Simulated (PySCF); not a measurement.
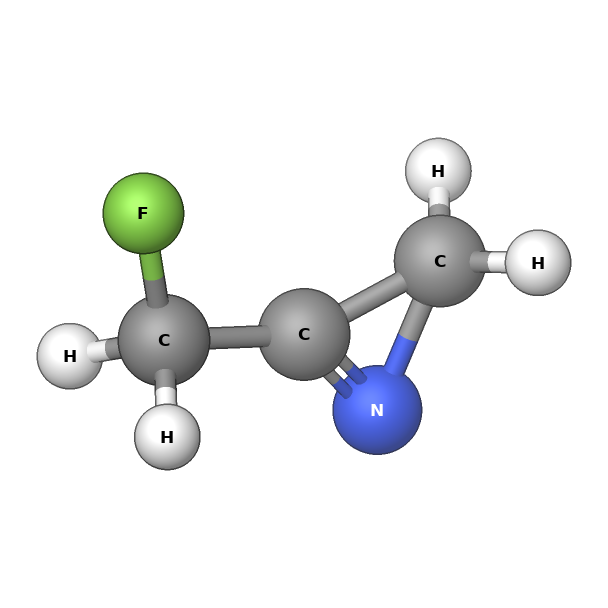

Ball-and-stick drawing of a structure.

Computed geometry: PBE0-D3(BJ)/def2-SVP optimisation. No frequency run is at hand to confirm it as a minimum.

**Count the atoms of each element.**

C₃H₄FN, 9 atoms: 3 carbon, 4 hydrogen, 1 fluorine and 1 nitrogen.

**Does it have rings?**

Independent rings (smallest set): 1 of 3 members.

Run time: the PBE0-D3(BJ)/def2-SVP geometry optimisation behind this (9 atoms in its input) took 9.3 s of wall time on one thread (processor not recorded).
